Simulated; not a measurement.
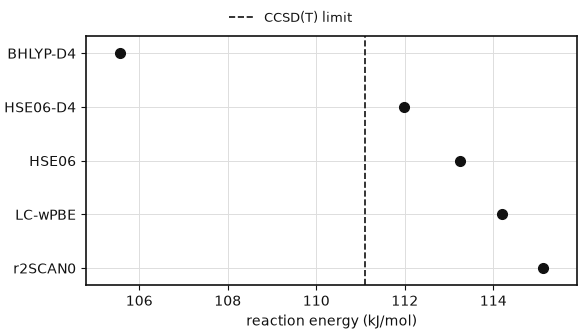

Electronic reaction energy of CH₃AlF₂ ([CH3][Al]([F])[F]) + InHOBrCl ([OH][In]([Cl])[Br]) → CH₃BrClInO (C[O][In]([Cl])[Br]) + AlHF₂ ([F][AlH][F]) (SMILES in brackets) at several levels (functionals in def2-TZVPP unless a basis is named), isolated molecules at PBE0-D4 triple-zeta geometries, minima by their frequencies, no zero-point or thermal terms. The line is frozen-core CCSD(T) at the basis limit (MP2 extrapolated from triple and quadruple zeta, plus CCSD(T) less MP2 in a smaller set). No dispersion term is added to HSE06, LC-wPBE and r2SCAN0. Core potentials past Kr.

Question: What range do the values span, the line included?

Answer: From 105.6 kJ/mol (BHLYP-D4) to 115.1 kJ/mol (r2SCAN0).

Question: Which level comes closest to the line (CCSD(T) limit), and which misses most?

Answer: Closest HSE06-D4 (112.0 kJ/mol), against 111.1 kJ/mol; farthest BHLYP-D4 (105.6 kJ/mol).

Caveats: no scalar relativity up to krypton; outer-core shells are correlated without core-valence functions, which makes the correlated values less sure; spin-orbit coupling is left out, and with In it can shift these values; one conformer of each flexible molecule.
